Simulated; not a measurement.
# YC3 (built on the sites of a database entry of InC3): a soft mode frozen in, part 2 of 3

Wanted: the energy along a soft mode of YC3 (built on the sites of a database entry of InC3) and the structure at the end.

DFT PBEsol, scalar-relativistic, plane waves, PAW.

So far, highest frequency on the path or at a solved wavevector (cm⁻¹): step 2 (the dispersion) 479. Also lowest frequency on the path (cm⁻¹): step 2 -798.

The structure was built from a prototype and need not be the compound's stable phase.

## 6. Relaxation from the frozen mode

Starting from the lowest point found, all atoms and the cell are let go, so that strain and other modes of the same symmetry can join in.

input.yaml reads:

```yaml
crystal:
  lattice:
    - [3.4934150787, 0.0, 0.0]
    - [0.0, 3.4934150787, 0.0]
    - [0.0, 0.0, 6.9868301574]
  atoms:
    - { symbol: "Y", position: [0.0, 0.0, 0.0] }
    - { symbol: "Y", position: [0.0, 0.0, 0.5] }
    - { symbol: C, position: [-0.1702177192, 0.4770963622, 0.25] }
    - { symbol: C, position: [0.1702177192, 0.5229036378, 0.75] }
    - { symbol: C, position: [0.5591488325, 0.0659117826, 0.25] }
    - { symbol: C, position: [0.4408511675, -0.0659117826, 0.75] }
    - { symbol: C, position: [0.5, 0.5, 0.0] }
    - { symbol: C, position: [0.5, 0.5, 0.5] }
kpoints:
  mp_grid: { grid: [8, 8, 4] }
hamiltonian:
  xc: pbesol
scf:
  occupations: { method: methfessel_paxton, width: 0.15 }
output:
  forces: true
  stress: true
  eigenvalues: true
relax:
  adjacent_minimum: "off"
  f_tol: 0.002
  max_steps: 120
  cell: { stress_tol: 0.03 }
```

Launch:

```
> dft run input.yaml --threads 8 --pin off --max-ram 14336MiB --backend cpu --events-out ev --progress --plain --runs-dir out
```

Numbers of over 12 decimals in the logs are rounded to 6 here.

The log of the run:

```text
[...]
Crystal: 8 atoms, lattice volume = 85.267 Å³
Basis set: ecut = 420 eV, 1667 PW (Γ), exchange–correlation on 48×48×96 points (8 copies of the dense FFT grid, shifted against one another)
Bands: 31, of which v1, the nominal top of the filled ones, is band 23 counted from 1 (22 counted from 0)
Symmetry: 4 space group operations
[...]
k-points: 102 of 256
[...]
SCF iter   1: F=—  HF=-9057.259423 eV  |F-HF|=—  |Δ(HF+E_count)|=         —  Δρ=1.51e-2  dr2=2.08e-1  ethr=1.77e-3  ⟨swp⟩=4.4  Hψ=12899  notcnv=0
[...]
SCF iter   7: F=-9057.209689 eV  HF=-9057.209689 eV  |F-HF|=6.26e-10  |Δ(HF+E_count)|=   1.11e-8  S|Δr|=    0.00e0  Δρ=1.59e-6  dr2=2.38e-9  ethr=2.17e-10  ⟨swp⟩=9.0  Hψ=11844  notcnv=0
SCF 1 converged in 7 iterations: F = -9057.209689 eV  dr2 = 2.38e-9
[...]
relax step   1: F+E_penalty+E_count = -9057.20968919 eV  Δ(F+E_penalty+E_count) = +0.000e0 eV  max|allowed force component| = 3.615e0 eV/Å  Δτ_max = 0.0000 Å  P = -2.334 GPa  Ω = 85.267 Å³  (7 SCF iters, dr2 threshold 1.00e-7 eV, accepted)
Crystal: 8 atoms, lattice volume = 86.243 Å³
Basis set: ecut = 420 eV, 1677 PW (Γ), exchange–correlation on 48×48×96 points (8 copies of the dense FFT grid, shifted against one another)
[...]
iter 1 solved again at ethr=9.78e-4 eV; its pass at ethr=3.10e-3 eV (dr2=4.50e-1 eV) is discarded
[...]
SCF iter   6: F=-9059.255348 eV  HF=-9059.255348 eV  |F-HF|=1.96e-8  |Δ(HF+E_count)|=   9.62e-8  S|Δr|=    0.00e0  Δρ=9.42e-6  dr2=9.64e-8  ethr=1.74e-9  ⟨swp⟩=7.2  Hψ=14060  notcnv=0
SCF 2 converged in 6 iterations: F = -9059.255348 eV  dr2 = 9.64e-8
relax step   2: F+E_penalty+E_count = -9059.25534809 eV  Δ(F+E_penalty+E_count) = -2.046e0 eV  max|allowed force component| = 4.192e0 eV/Å  Δτ_max = 0.1949 Å  P = -5.852 GPa  Ω = 86.243 Å³  energy of the carried Pulay correction = -1.990e-3 eV  (6 SCF iters, dr2 threshold 8.00e-7 eV, accepted)
Crystal: 8 atoms, lattice volume = 85.813 Å³
Basis set: ecut = 420 eV, 1665 PW (Γ), exchange–correlation on 48×48×96 points (8 copies of the dense FFT grid, shifted against one another)
[...]
SCF iter   6: F=-9061.436624 eV  HF=-9061.436624 eV  |F-HF|=1.29e-7  |Δ(HF+E_count)|=   1.16e-6  S|Δr|=    0.00e0  Δρ=2.20e-5  dr2=5.36e-7  ethr=1.74e-9  ⟨swp⟩=8.2  Hψ=14280  notcnv=0
SCF 3 converged in 6 iterations: F = -9061.436624 eV  dr2 = 5.36e-7
relax step   3: F+E_penalty+E_count = -9061.43662384 eV  Δ(F+E_penalty+E_count) = -2.181e0 eV  max|allowed force component| = 2.428e0 eV/Å  Δτ_max = 0.1902 Å  P = +1.723 GPa  Ω = 85.813 Å³  energy of the carried Pulay correction = -1.116e-3 eV  (6 SCF iters, dr2 threshold 8.00e-7 eV, accepted)
[... from here on, the SCF cycles and remarks between the steps are left out ...]
relax step   4: F+E_penalty+E_count = -9061.80262003 eV  Δ(F+E_penalty+E_count) = -3.660e-1 eV  max|allowed force component| = 4.040e0 eV/Å  Δτ_max = 0.1949 Å  P = +8.872 GPa  Ω = 87.503 Å³  energy of the carried Pulay correction = -4.526e-3 eV  (6 SCF iters, dr2 threshold 8.00e-7 eV, accepted)
relax step   5: F+E_penalty+E_count = -9062.42551068 eV  Δ(F+E_penalty+E_count) = -6.229e-1 eV  max|allowed force component| = 2.061e0 eV/Å  Δτ_max = 0.2000 Å  P = +4.690 GPa  Ω = 87.489 Å³  energy of the carried Pulay correction = -4.497e-3 eV  (7 SCF iters, dr2 threshold 8.00e-7 eV, accepted)
relax step   6: F+E_penalty+E_count = -9062.61619303 eV  Δ(F+E_penalty+E_count) = -1.907e-1 eV  max|allowed force component| = 2.637e-1 eV/Å  Δτ_max = 0.0899 Å  P = +1.118 GPa  Ω = 86.694 Å³  energy of the carried Pulay correction = -2.903e-3 eV  (6 SCF iters, dr2 threshold 8.00e-7 eV, accepted)
relax step   7: F+E_penalty+E_count = -9062.64238577 eV  Δ(F+E_penalty+E_count) = -2.619e-2 eV  max|allowed force component| = 2.731e-1 eV/Å  Δτ_max = 0.0559 Å  P = -1.228 GPa  Ω = 87.353 Å³  energy of the carried Pulay correction = -4.225e-3 eV  (6 SCF iters, dr2 threshold 8.00e-7 eV, accepted)
relax step   8: F+E_penalty+E_count = -9062.65967450 eV  Δ(F+E_penalty+E_count) = -1.729e-2 eV  max|allowed force component| = 8.852e-2 eV/Å  Δτ_max = 0.0124 Å  P = -1.046 GPa  Ω = 86.992 Å³  energy of the carried Pulay correction = -3.502e-3 eV  (5 SCF iters, dr2 threshold 8.00e-7 eV, accepted)
relax step   9: F+E_penalty+E_count = -9062.66395176 eV  Δ(F+E_penalty+E_count) = -4.277e-3 eV  max|allowed force component| = 8.956e-2 eV/Å  Δτ_max = 0.0136 Å  P = +0.608 GPa  Ω = 85.533 Å³  energy of the carried Pulay correction = -5.450e-4 eV  (6 SCF iters, dr2 threshold 8.00e-7 eV, accepted)
relax step  10: F+E_penalty+E_count = -9062.66931004 eV  Δ(F+E_penalty+E_count) = -5.358e-3 eV  max|allowed force component| = 4.310e-2 eV/Å  Δτ_max = 0.0124 Å  P = -0.144 GPa  Ω = 86.253 Å³  energy of the carried Pulay correction = -2.011e-3 eV  (5 SCF iters, dr2 threshold 8.00e-7 eV, accepted)
relax step  11: F+E_penalty+E_count = -9062.67050541 eV  Δ(F+E_penalty+E_count) = -1.195e-3 eV  max|allowed force component| = 7.693e-3 eV/Å  Δτ_max = 0.0025 Å  P = -0.025 GPa  Ω = 86.048 Å³  energy of the carried Pulay correction = -1.595e-3 eV  (5 SCF iters, dr2 threshold 8.00e-7 eV, accepted)
relax step  12: F+E_penalty+E_count = -9062.67055913 eV  Δ(F+E_penalty+E_count) = -5.372e-5 eV  max|allowed force component| = 2.965e-3 eV/Å  Δτ_max = 0.0005 Å  P = +0.016 GPa  Ω = 86.024 Å³  energy of the carried Pulay correction = -1.546e-3 eV  (5 SCF iters, dr2 threshold 4.30e-9 eV, accepted)
relax step  13: F+E_penalty+E_count = -9062.67054331 eV  Δ(F+E_penalty+E_count) = +1.582e-5 eV  max|allowed force component| = 3.004e-4 eV/Å  Δτ_max = 0.0002 Å  P = +0.000 GPa  Ω = 86.033 Å³  energy of the carried Pulay correction = -1.563e-3 eV  (4 SCF iters, dr2 threshold 2.46e-9 eV, accepted)
relax step  14: F+E_penalty+E_count = -9062.68387605 eV  Δ(F+E_penalty+E_count) = -1.333e-2 eV  max|allowed force component| = 1.014e-3 eV/Å  Δτ_max = 0.0000 Å  P = +0.187 GPa  Ω = 86.033 Å³  stress off target by 5.20e-1 GPa  SCF on the basis re-selected at this cell (its energy is not comparable with the rows above)  (6 SCF iters)
relax step  15: F+E_penalty+E_count = -9062.68382674 eV  Δ(F+E_penalty+E_count) = +4.931e-5 eV  max|allowed force component| = 3.154e-2 eV/Å  Δτ_max = 0.0036 Å  P = +0.189 GPa  Ω = 86.085 Å³  energy of the carried Pulay correction = -1.725e-4 eV  (4 SCF iters, dr2 threshold 6.76e-7 eV, accepted)
relax step  16: F+E_penalty+E_count = -9062.68379404 eV  Δ(F+E_penalty+E_count) = +3.269e-5 eV  max|allowed force component| = 1.256e-2 eV/Å  Δτ_max = 0.0034 Å  P = -0.071 GPa  Ω = 86.192 Å³  energy of the carried Pulay correction = -4.156e-4 eV  (4 SCF iters, dr2 threshold 4.59e-7 eV, accepted)
relax step  17: F+E_penalty+E_count = -9062.68389031 eV  Δ(F+E_penalty+E_count) = -9.626e-5 eV  max|allowed force component| = 2.414e-3 eV/Å  Δτ_max = 0.0004 Å  P = +0.009 GPa  Ω = 86.158 Å³  energy of the carried Pulay correction = -3.354e-4 eV  (4 SCF iters, dr2 threshold 4.01e-8 eV, accepted)
relax step  18: F+E_penalty+E_count = -9062.68388486 eV  Δ(F+E_penalty+E_count) = +5.445e-6 eV  max|allowed force component| = 6.931e-5 eV/Å  Δτ_max = 0.0001 Å  P = +0.000 GPa  Ω = 86.160 Å³  energy of the carried Pulay correction = -3.413e-4 eV  (4 SCF iters, dr2 threshold 3.64e-10 eV, accepted)
[...]
SCF iter   4: F=-9062.684257 eV  HF=-9062.684257 eV  |F-HF|=3.64e-12  |Δ(HF+E_count)|=  2.95e-10  S|Δr|=    0.00e0  Δρ=1.18e-7  dr2=9.12e-12  ethr=1.00e-12  ⟨swp⟩=7.5  Hψ=15530  notcnv=0
SCF 19 converged in 4 iterations: F = -9062.684257 eV  dr2 = 9.12e-12
relax step  19: F+E_penalty+E_count = -9062.68425666 eV  Δ(F+E_penalty+E_count) = -3.718e-4 eV  max|allowed force component| = 3.458e-5 eV/Å  Δτ_max = 0.0000 Å  P = +0.001 GPa  Ω = 86.160 Å³  stress off target by 8.14e-3 GPa  SCF on the basis re-selected at this cell (its energy is not comparable with the rows above)  (4 SCF iters)
[...]
SCF converged after 4 iterations
[...]
Free energy (F): -9062.684257 eV
[...]
Internal energy: -9062.683493 eV  (E = F + TS)
E sigma→0 (E₀):  -9062.684066 eV
Entropy (-TS):   -0.000763 eV (-0.095 meV/atom)
Fermi energy:    12.221991 eV
[...]
--- Forces (eV/Å), atoms counted from 1 ---
  atom   1  Y      0.00000000     0.00000000    -0.00000000
  atom   2  Y     -0.00000000     0.00000000     0.00000000
  atom   3  C      0.00002704    -0.00002672     0.00000000
  atom   4  C     -0.00002704     0.00002672    -0.00000000
  atom   5  C      0.00002370     0.00003458    -0.00000000
  atom   6  C     -0.00002370    -0.00003458     0.00000000
  atom   7  C      0.00000000    -0.00000000    -0.00000000
  atom   8  C     -0.00000000     0.00000000     0.00000000
  max |Σ_I F_I| component: 6.31e-29 eV/Å
--- Stress (GPa, compression-positive) ---
        0.003915      -0.004126      -0.000000
       -0.004126       0.004104       0.000000
       -0.000000       0.000000      -0.003880
  P = ⅓ Tr σ = 0.0014 GPa (0.014 kbar)
--- Band table (eV; the first three rows and the last of 102) ---
  k-point 0: bands = [... 19 lower, 9.5275, 9.7653, 11.1629, 11.3342, 11.6021, 12.8978, 14.9559, 15.0103, ... 4 higher]
  k-point 1: bands = [... 19 lower, 9.5332, 10.1341, 10.2373, 11.9031, 12.0472, 12.3019, 13.5201, 14.4421, ... 4 higher]
  k-point 2: bands = [... 19 lower, 9.4322, 10.3017, 10.3017, 11.2788, 11.2788, 13.1210, 13.1210, 14.7643, ... 4 higher]
  k-point 101: bands = [... 19 lower, 9.3622, 9.9820, 9.9820, 12.9272, 12.9272, 16.1515, 16.1515, 16.7203, ... 4 higher]
--- Relaxed structure (17 steps of the walk, 17 accepted, 2 SCFs on fresh bases) ---
  F+E_penalty+E_count = -9062.68425666 eV   max|allowed force component| = 3.458e-5 eV/Å   (the final SCF, on the basis selected at the relaxed cell)
  cell:  # Å, volume = 86.1604 Å³
    - [3.631595, -0.076673, 0.0]
    - [-0.076673, 3.631586, 0.0]
    - [0.0, 0.0, 6.535933]
  atoms:
    - { symbol: Y, position: [-9.13610342130283e-19, 9.591938730009045e-19, 0] }
    - { symbol: Y, position: [-9.13610342130284e-19, 9.591938730009045e-19, 0.500000] }
    - { symbol: C, position: [-0.266531, 0.540875, 0.250000] }
    - { symbol: C, position: [0.266531, 0.459125, 0.750000] }
    - { symbol: C, position: [0.459125, 0.266528, 0.250000] }
    - { symbol: C, position: [0.540875, -0.266528, 0.750000] }
    - { symbol: C, position: [0.5, 0.5, 0.0] }
    - { symbol: C, position: [0.5, 0.5, 0.500000] }
```

Elapsed: 19 s, on 8 threads of Intel Xeon 6975P-C (Granite Rapids), shared host; peak memory 0.68 GiB.

Relaxation path:

| step | energy less that of the first step (eV) | largest force component (eV/Å) | pressure (GPa) | volume (Å³) |
| --- | --- | --- | --- | --- |
| 1 | 0.0000 | 3.6150 | -2.33 | 85.27 |
| 2 | -2.0457 | 4.1923 | -5.85 | 86.24 |
| 3 | -4.2269 | 2.4283 | 1.72 | 85.81 |
| 4 | -4.5929 | 4.0396 | 8.87 | 87.50 |
| 5 | -5.2158 | 2.0614 | 4.69 | 87.49 |
| 6 | -5.4065 | 0.2637 | 1.12 | 86.69 |
| 7 | -5.4327 | 0.2731 | -1.23 | 87.35 |
| 8 | -5.4500 | 0.0885 | -1.05 | 86.99 |
| 9 | -5.4543 | 0.0896 | 0.61 | 85.53 |
| 10 | -5.4596 | 0.0431 | -0.14 | 86.25 |
| 11 | -5.4608 | 0.0077 | -0.02 | 86.05 |
| 12 | -5.4609 | 0.0030 | 0.02 | 86.02 |
| 13 | -5.4609 | 0.0003 | 0.00 | 86.03 |
| 14* | -5.4742 | 0.0010 | 0.19 | 86.03 |
| 15 | -5.4741 | 0.0315 | 0.19 | 86.08 |
| 16 | -5.4741 | 0.0126 | -0.07 | 86.19 |
| 17 | -5.4742 | 0.0024 | 0.01 | 86.16 |
| 18 | -5.4742 | 0.0001 | 0.00 | 86.16 |
| 19* | -5.4746 | 0.0000 | 0.00 | 86.16 |

Relaxation steps marked * repeat the geometry before them on a plane-wave basis chosen anew for their cell, so energy and pressure can jump there.

Forces are held to the 4 operations that the run works with; a distortion that breaks them can't arise in this run.

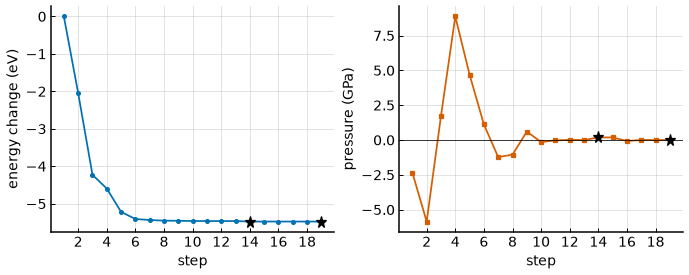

Energy and pressure along the relaxation. Stars mark steps on a basis chosen anew.

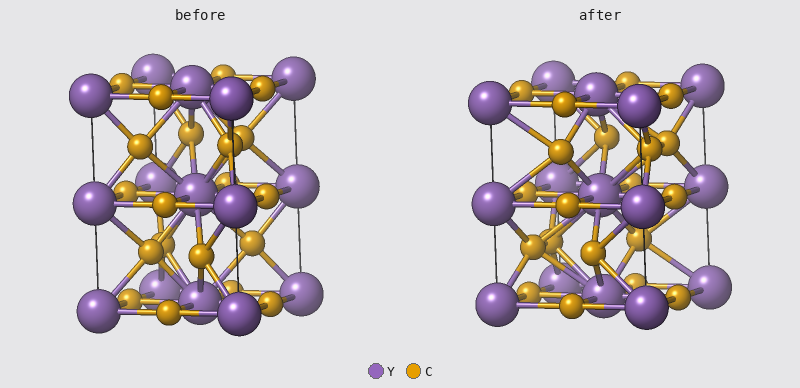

Before and after, at one scale.

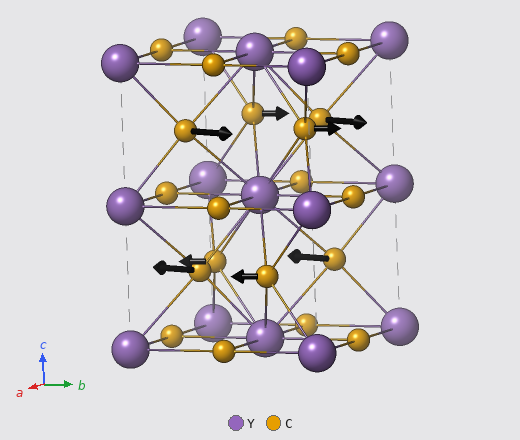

Displacements in the relaxation, exaggerated, measured against the changing cell; the longest in the cell stands for 0.83 Å. Some periodic images of atoms are drawn too.

| cell as run | before | after | change |
| --- | --- | --- | --- |
| a (Å) | 3.493 | 3.632 | +4.0 % |
| b (Å) | 3.493 | 3.632 | +4.0 % |
| c (Å) | 6.987 | 6.536 | -6.5 % |
| γ (°) | 90.00 | 92.42 | +2.7 % |
| volume (Å³/atom) | 10.66 | 10.77 | +1.0 % |

The atoms that moved most (Å, as changes of fractional coordinates times the final cell):

| atom | dx | dy | dz | length |
| --- | --- | --- | --- | --- |
| C5 | -0.379 | 0.736 | 0.000 | 0.828 |
| C6 | 0.379 | -0.736 | 0.000 | 0.828 |
| C3 | -0.355 | 0.239 | 0.000 | 0.428 |
| C4 | 0.355 | -0.239 | 0.000 | 0.428 |

This step gave:

| Item | Value |
| --- | --- |
| pressure | 0.001379 GPa |
| volume per atom | 10.77 Å³ |

The distorted start has space group P2_1/m; the relaxation ends in Cmcm.

## 7. The new phase in its own primitive cell

The relaxed structure is symmetrised, reduced to its primitive cell and relaxed tightly, as its phonons need.

input.yaml reads:

```yaml
crystal:
  lattice:
    - [2.5137062003, -2.6221384178, 0.0]
    - [2.5137062003, 2.6221384178, 0.0]
    - [0.0, 0.0, 6.5359329224]
  atoms:
    - { symbol: "Y", position: [0.0, 0.0, 0.5] }
    - { symbol: "Y", position: [0.0, 0.0, 0.0] }
    - { symbol: C, position: [0.7334685868, 0.5408745547, 0.75] }
    - { symbol: C, position: [0.2665314132, 0.4591254453, 0.25] }
    - { symbol: C, position: [0.4591254453, 0.2665314132, 0.75] }
    - { symbol: C, position: [0.5408745547, 0.7334685868, 0.25] }
    - { symbol: C, position: [0.5, 0.5, 0.5] }
    - { symbol: C, position: [0.5, 0.5, 0.0] }
kpoints:
  mp_grid: { grid: [8, 8, 6] }
hamiltonian:
  xc: pbesol
scf:
  occupations: { method: methfessel_paxton, width: 0.15 }
output:
  forces: true
  stress: true
  eigenvalues: true
relax:
  adjacent_minimum: "off"
  f_tol: 0.001
  max_steps: 60
  cell: { stress_tol: 0.01 }
```

The log of the run:

```text
[...]
Crystal: 8 atoms, lattice volume = 86.160 Å³
Basis set: ecut = 420 eV, 1677 PW (Γ), exchange–correlation on 50×50×90 points (8 copies of the dense FFT grid, shifted against one another)
Bands: 31, of which v1, the nominal top of the filled ones, is band 23 counted from 1 (22 counted from 0)
Symmetry: 8 space group operations
[...]
k-points: 84 of 384
[...]
- [2.507460, -2.616339, 0.0]
    - [2.507460, 2.616339, 0.0]
    - [0.0, 0.0, 6.609493]
  atoms:
    - { symbol: Y, position: [0, 0, 0.5] }
    - { symbol: Y, position: [0, 0, 0] }
    - { symbol: C, position: [0.732293, 0.541507, 0.750000] }
    - { symbol: C, position: [0.267707, 0.458493, 0.25] }
    - { symbol: C, position: [0.458493, 0.267707, 0.750000] }
    - { symbol: C, position: [0.541507, 0.732293, 0.25] }
    - { symbol: C, position: [0.5, 0.5, 0.5] }
    - { symbol: C, position: [0.5, 0.5, 0] }
[key lines of the parts left out:]
SCF converged after 4 iterations
Free energy (F): -9062.676041 eV
Fermi energy:    12.052103 eV
P = ⅓ Tr σ = 0.0003 GPa (0.003 kbar)
```

The job ended after 8.4 s (8 threads; peak memory 0.65 GiB; 59 s of CPU time).

The steps of the relaxation:

| step | energy less that of the first step (eV) | largest force component (eV/Å) | pressure (GPa) | volume (Å³) |
| --- | --- | --- | --- | --- |
| 1 | 0.0000 | 0.1227 | 0.40 | 86.16 |
| 2 | -0.0051 | 0.0852 | 0.57 | 86.20 |
| 3 | -0.0066 | 0.0155 | 0.03 | 86.65 |
| 4 | -0.0066 | 0.0026 | 0.04 | 86.68 |
| 5 | -0.0066 | 0.0003 | -0.01 | 86.71 |
| 6* | -0.0075 | 0.0003 | 0.01 | 86.71 |
| 7 | -0.0074 | 0.0060 | 0.01 | 86.72 |
| 8 | -0.0074 | 0.0014 | 0.00 | 86.72 |
| 9 | -0.0074 | 0.0000 | 0.00 | 86.72 |
| 10* | -0.0075 | 0.0000 | 0.00 | 86.72 |

Relaxation steps marked * repeat the geometry before them on a plane-wave basis chosen anew for their cell, so energy and pressure can jump there.

Forces are held to the 8 operations that the run works with; a distortion that breaks them can't arise in this run.

| conventional cell, symmetrised | before | after | change |
| --- | --- | --- | --- |
| a (Å) | 5.027 | 5.015 | -0.2 % |
| b (Å) | 5.244 | 5.233 | -0.2 % |
| c (Å) | 6.536 | 6.609 | +1.1 % |
| volume (Å³/atom) | 10.77 | 10.84 | +0.7 % |

The relaxed structure:

```
Y C
1.0
     2.50746   -2.61634    0.00000
     2.50746    2.61634    0.00000
     0.00000    0.00000    6.60949
Y C
2 6
Direct
  0.00000 0.00000 0.50000
  0.00000 0.00000 0.00000
  0.73229 0.54151 0.75000
  0.26771 0.45849 0.25000
  0.45849 0.26771 0.75000
  0.54151 0.73229 0.25000
  0.50000 0.50000 0.50000
  0.50000 0.50000 0.00000
```

Numbers from this step:

- pressure: 3.26e-4 GPa
- volume per atom: 10.84 Å³

The largest force component left is 0.012 meV/Å and the pressure is 0.000 GPa, within the tolerances set. The cell now holds 10.84 Å³/atom.

(Continued in part 3 of 3.)

[Logs are printed without paths, hosts, clocks, repeated set-up lines and the standing remarks that a program may print on its own settings, such as how far it seeks lower states.]

[Hosts, paths, dates, database ids (printed as entryN), source tags and the programs' standing remarks are cut or masked in the printed files.]
